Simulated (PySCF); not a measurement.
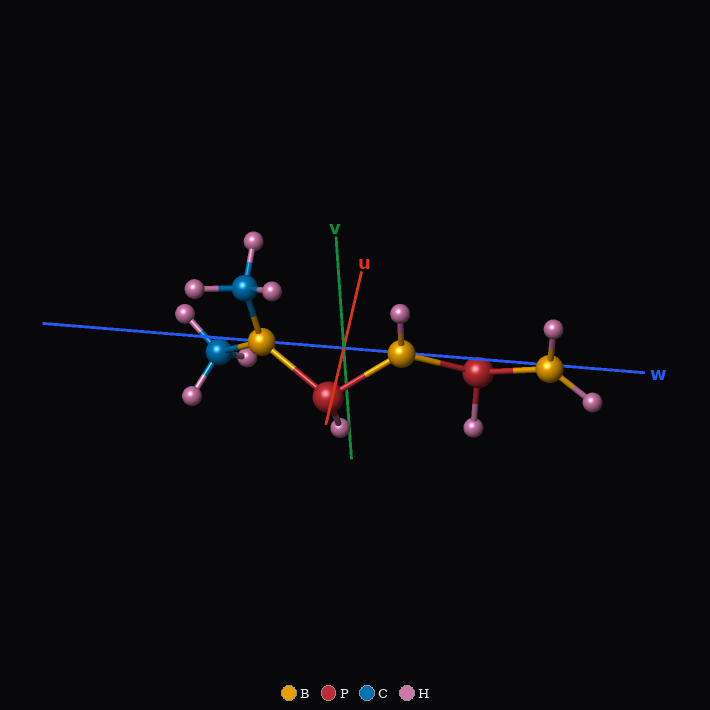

The lines u, v and w are the principal axes of the static dipole polarisability. The computed structure is the end point of a GFN2-xTB optimisation. No frequency run is at hand to confirm it as a minimum. Computed with ωB97X-D/def2-SVPD (PySCF 2.14.0).

Question. Along which axis is the molecule most polarisable, and along which least?

Answer. Most along w, least along u.

Question. Give the three principal values.

Answer. u 94.7, v 110.4, w 190.8 bohr³; mean 132.0, anisotropy 89.3 bohr³.

The geometry is semi-empirical. Around B, P such bond lengths and angles can be off by a tenth of an ångström or more and by several degrees, and values that hang on the shape move with them.

Cost: the TDDFT wB97X-D/def2-SVPD run behind this (18 atoms in its input) took 48 s (wall time) on one thread of Arm Neoverse V2, with a peak memory of 1 GiB. The host was shared, so the time is rough.
